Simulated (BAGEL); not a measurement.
# C3H9Ga (trimethylgallium (TMGa)) at PBE0/def2-SVP (density fitting with cc-pvqz-jkfit)

What is the energy change on altering one bond length of C3H9Ga (trimethylgallium (TMGa)) at PBE0/def2-SVP (density fitting with cc-pvqz-jkfit)? 

The results are computed with BAGEL 1.2.2.

4 further runs of the same task are left out: 3 that didn't finish, 1 set aside as unsound or not needed.

### Step 1. The molecule

C3H9Ga has 13 atoms, charge 0, and is taken as a singlet. SMILES: `C[Ga](C)C`. The shape is that of a PBE0-D4/def2-TZVP optimisation.

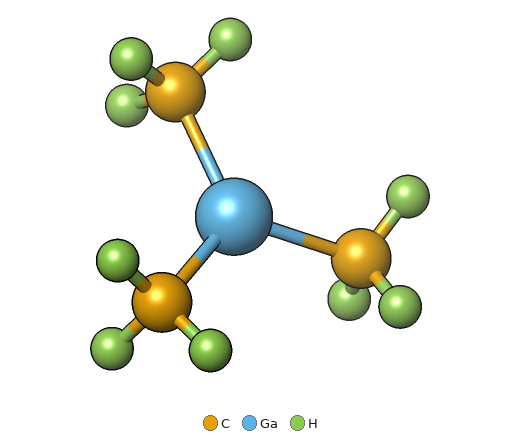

Viewed from a chosen angle; carbon amber, gallium blue, hydrogen green.

### Step 2. The energy at PBE0/def2-SVP (density fitting with cc-pvqz-jkfit)

The input, input.json:

```json
{ "bagel": [

{
  "title": "molecule",
  "basis": "svp",
  "df_basis": "cc-pvqz-jkfit",
  "angstrom": "true",
  "geometry": [
    { "atom": "C", "xyz": [   -0.386610,    1.662740,   -0.990030 ] },
    { "atom": "Ga", "xyz": [    0.030950,   -0.015220,   -0.033330 ] },
    { "atom": "C", "xyz": [    1.404300,   -0.017040,    1.387570 ] },
    { "atom": "C", "xyz": [   -0.984810,   -1.662120,   -0.433110 ] },
    { "atom": "H", "xyz": [    0.495980,    2.295540,   -1.105570 ] },
    { "atom": "H", "xyz": [   -1.118900,    2.235600,   -0.410630 ] },
    { "atom": "H", "xyz": [   -0.822360,    1.479540,   -1.974110 ] },
    { "atom": "H", "xyz": [    2.207150,    0.693340,    1.179140 ] },
    { "atom": "H", "xyz": [    1.838150,   -1.007150,    1.540450 ] },
    { "atom": "H", "xyz": [    0.944020,    0.286540,    2.334210 ] },
    { "atom": "H", "xyz": [   -1.317660,   -1.695390,   -1.472580 ] },
    { "atom": "H", "xyz": [   -1.882270,   -1.692900,    0.194460 ] },
    { "atom": "H", "xyz": [   -0.407960,   -2.563490,   -0.216480 ] }
  ]
},
{
  "title": "ks",
  "xc_func": "pbe0"
},
{
  "title": "print",
  "file": "orbitals.molden",
  "orbitals": "true"
}

]}
```

Command:

```bash
$ BAGEL_NUM_THREADS=1 BAGEL input.json > input.out
```

Standard output:

```text
* using 1 threads per process

  ===============================================================
  ===============================================================

  *** Geometry ***

  { "atom" : "C", "xyz" : [     -0.730587,      3.142123,     -1.870886 ] },
  { "atom" : "Ga", "xyz" : [      0.058487,     -0.028762,     -0.062985 ] },
  { "atom" : "C", "xyz" : [      2.653742,     -0.032201,      2.622127 ] },
  { "atom" : "C", "xyz" : [     -1.861021,     -3.140952,     -0.818459 ] },
  { "atom" : "H", "xyz" : [      0.937266,      4.337942,     -2.089225 ] },
  { "atom" : "H", "xyz" : [     -2.114415,      4.224672,     -0.775978 ] },
  { "atom" : "H", "xyz" : [     -1.554035,      2.795925,     -3.730527 ] },
  { "atom" : "H", "xyz" : [      4.170909,      1.310223,      2.228252 ] },
  { "atom" : "H", "xyz" : [      3.473600,     -1.903238,      2.911029 ] },
  { "atom" : "H", "xyz" : [      1.783939,      0.541482,      4.411018 ] },
  { "atom" : "H", "xyz" : [     -2.490017,     -3.203823,     -2.782773 ] },
  { "atom" : "H", "xyz" : [     -3.556975,     -3.199117,      0.367476 ] },
  { "atom" : "H", "xyz" : [     -0.770933,     -4.844294,     -0.409088 ] },

  Number of auxiliary basis functions:      995

  Since a DF basis is specified, we compute 2- and 3-index integrals:
    o Being stored without compression. Storage requirement is 0.113 GB

  Number of basis functions:      119
  Number of electrons      :       58

    * METHOD: MOLECULE                             0.72

  *** Kohn-Sham DFT ***

    * Removing 24435 points whose weight is below 1.00e-10
    * Grid points: 169343

  === Nuclear Repulsion ===
   270.3590132112

       - DIIS with orbital gradients will be used.

  === KS iteration (pbe0 / svp) ===
      0      -1963.89623813          0.07415903           0.67
      1      -1801.22584353          0.15439036           0.69
      2      -1960.75159508          0.07164826           0.69
      3      -1973.81190892          0.13137417           0.68
      4      -1975.29350902          0.12758828           0.68
      5      -1975.16387941          0.12793599           0.68
      6      -1975.22200913          0.12768219           0.69
      7      -1972.95641741          0.13568458           0.68
      8      -1967.30715188          0.09832453           0.68
      9      -2039.68802033          0.05726896           0.69
     10      -1977.79012402          0.12589496           0.71
     11      -1982.16296107          0.12267746           0.70
     12      -1982.34805784          0.12371999           0.69
     13      -1983.53755512          0.12247513           0.68
     14      -2037.68573792          0.07710689           0.70
     15      -2033.50199887          0.08478309           0.69
     16      -2042.11812457          0.04053382           0.69
     17      -2043.23149895          0.02574572           0.68
     18      -2043.50547432          0.01915166           0.68
     19      -2043.82243531          0.00616478           0.68
     20      -2043.85250406          0.00144977           0.69
     21      -2043.85416582          0.00040929           0.67
     22      -2043.85428579          0.00013360           0.68
     23      -2043.85429954          0.00001079           0.68
     24      -2043.85429964          0.00000394           0.68
     25      -2043.85429965          0.00000162           0.68
     26      -2043.85429965          0.00000046           0.68
     27      -2043.85429965          0.00000014           0.67
     28      -2043.85429965          0.00000005           0.68
     29      -2043.85429965          0.00000003           0.68
     30      -2043.85429965          0.00000000           0.68
    * SCF iteration converged.

    * Permanent dipole moment:
           (    0.022140,    -0.010186,    -0.023493) a.u.

    * METHOD: KS                                  22.08

    * METHOD: PRINT                                0.02

  ===============================================================
```

Wall time 23 s (1 thread of AMD EPYC 9R45 (Zen 5), shared host); peak memory 0.95 GiB.

### Step 3. The distorted shape at the same level

The input, job.json:

```json
{ "bagel" : [

{
  "title" : "molecule",
  "basis" : "svp",
  "df_basis" : "cc-pvqz-jkfit",
  "angstrom" : "true",
  "geometry" : [
    { "atom" : "C", "xyz" : [      -0.251975,       1.667358,      -1.084177 ] },
    { "atom" : "Ga", "xyz" : [       0.165585,      -0.010602,      -0.127477 ] },
    { "atom" : "C", "xyz" : [       1.538935,      -0.012422,       1.293423 ] },
    { "atom" : "C", "xyz" : [      -0.850175,      -1.657502,      -0.527257 ] },
    { "atom" : "H", "xyz" : [       0.630615,       2.300158,      -1.199717 ] },
    { "atom" : "H", "xyz" : [      -0.984265,       2.240218,      -0.504777 ] },
    { "atom" : "H", "xyz" : [      -0.687725,       1.484158,      -2.068257 ] },
    { "atom" : "H", "xyz" : [       2.341785,       0.697958,       1.084993 ] },
    { "atom" : "H", "xyz" : [       1.972785,      -1.002532,       1.446303 ] },
    { "atom" : "H", "xyz" : [       1.078655,       0.291158,       2.240063 ] },
    { "atom" : "H", "xyz" : [      -1.183025,      -1.690772,      -1.566727 ] },
    { "atom" : "H", "xyz" : [      -1.882270,      -1.692900,       0.194460 ] },
    { "atom" : "H", "xyz" : [      -0.273325,      -2.558872,      -0.310627 ] }
  ]
},

{
  "title" : "ks",
  "xc_func" : "pbe0",
  "charge" : 0
},

{
  "title" : "print",
  "file" : "orbitals.molden",
  "orbitals" : "true"
}

]}
```

Command:

```bash
$ BAGEL_NUM_THREADS=1 BAGEL job.json > job.out
```

Standard output:

```text
* using 1 threads per process

  ===============================================================
  ===============================================================

  *** Geometry ***

  { "atom" : "C", "xyz" : [     -0.476164,      3.150850,     -2.048798 ] },
  { "atom" : "Ga", "xyz" : [      0.312910,     -0.020035,     -0.240897 ] },
  { "atom" : "C", "xyz" : [      2.908166,     -0.023474,      2.444215 ] },
  { "atom" : "C", "xyz" : [     -1.606598,     -3.132225,     -0.996371 ] },
  { "atom" : "H", "xyz" : [      1.191690,      4.346669,     -2.267137 ] },
  { "atom" : "H", "xyz" : [     -1.859991,      4.233398,     -0.953890 ] },
  { "atom" : "H", "xyz" : [     -1.299612,      2.804652,     -3.908439 ] },
  { "atom" : "H", "xyz" : [      4.425332,      1.318949,      2.050340 ] },
  { "atom" : "H", "xyz" : [      3.728023,     -1.894511,      2.733117 ] },
  { "atom" : "H", "xyz" : [      2.038363,      0.550209,      4.233106 ] },
  { "atom" : "H", "xyz" : [     -2.235593,     -3.195096,     -2.960685 ] },
  { "atom" : "H", "xyz" : [     -3.556975,     -3.199117,      0.367476 ] },
  { "atom" : "H", "xyz" : [     -0.516509,     -4.835567,     -0.587000 ] },

  Number of auxiliary basis functions:      995

  Since a DF basis is specified, we compute 2- and 3-index integrals:
    o Being stored without compression. Storage requirement is 0.113 GB

  Number of basis functions:      119
  Number of electrons      :       58

    * METHOD: MOLECULE                             0.74

  *** Kohn-Sham DFT ***

    * Removing 24223 points whose weight is below 1.00e-10
    * Grid points: 169555

  === Nuclear Repulsion ===
   269.6114083964

       - DIIS with orbital gradients will be used.

  === KS iteration (pbe0 / svp) ===
      0      -1963.99747623          0.07363208           0.69
      1      -1801.22579609          0.15328543           0.67
      2      -1960.95259427          0.07128371           0.67
      3      -1973.91977048          0.13076333           0.68
      4      -1975.23826309          0.12690654           0.68
      5      -1974.98940033          0.12715947           0.67
      6      -1974.98513989          0.12702730           0.67
      7      -1972.33613873          0.13519564           0.67
      8      -1968.00424711          0.10309373           0.68
      9      -2038.33578741          0.06379745           0.67
     10      -1980.90118910          0.12114244           0.66
     11      -1983.48229806          0.14135346           0.66
     12      -1984.21975074          0.14168316           0.66
     13      -1983.47740897          0.13365887           0.66
     14      -2025.01460028          0.11881843           0.67
     15      -2013.96126990          0.16803440           0.66
     16      -2030.79264727          0.08743227           0.67
     17      -2042.12672375          0.04259239           0.66
     18      -2043.41342740          0.02178127           0.67
     19      -2043.56758710          0.02032906           0.66
     20      -2043.83768536          0.00247496           0.67
     21      -2043.84286440          0.00069372           0.66
     22      -2043.84320717          0.00028083           0.66
     23      -2043.84326857          0.00005114           0.67
     24      -2043.84327018          0.00002745           0.66
     25      -2043.84327069          0.00001139           0.67
     26      -2043.84327079          0.00000213           0.67
     27      -2043.84327079          0.00000081           0.67
     28      -2043.84327079          0.00000038           0.68
     29      -2043.84327079          0.00000006           0.67
     30      -2043.84327079          0.00000003           0.67
     31      -2043.84327079          0.00000001           0.68
    * SCF iteration converged.

    * Permanent dipole moment:
           (   -0.011230,    -0.014640,    -0.002573) a.u.

    * METHOD: KS                                  22.29

    * METHOD: PRINT                                0.02

  ===============================================================
```

It took 23 s on 1 thread of AMD EPYC 9R45 (Zen 5), shared host; peak memory 0.96 GiB.

### Step 4. What came out

Level: PBE0/def2-SVP (density fitting with cc-pvqz-jkfit).

| quantity | value |
| --- | --- |
| first shape: total energy | -2043.85430 Eh |
| first shape: dipole moment | 0.09 D |
| first shape: HOMO energy | -7.38 eV |
| first shape: LUMO energy | -0.46 eV |
| first shape: HOMO–LUMO gap | 6.92 eV |
| distorted shape: total energy | -2043.84327 Eh |
| distorted shape: dipole moment | 0.05 D |
| distorted shape: HOMO energy | -7.39 eV |
| distorted shape: LUMO energy | -0.49 eV |
| distorted shape: HOMO–LUMO gap | 6.90 eV |
| energy change with the C4–H12 bond stretched from 1.096 to 1.260 Å | 0.300 eV |

With the C4–H12 bond stretched from 1.096 to 1.260 Å the energy rises by 0.30 eV (6.9 kcal/mol). The first shape isn't relaxed at this level, so the change isn't measured from a minimum.
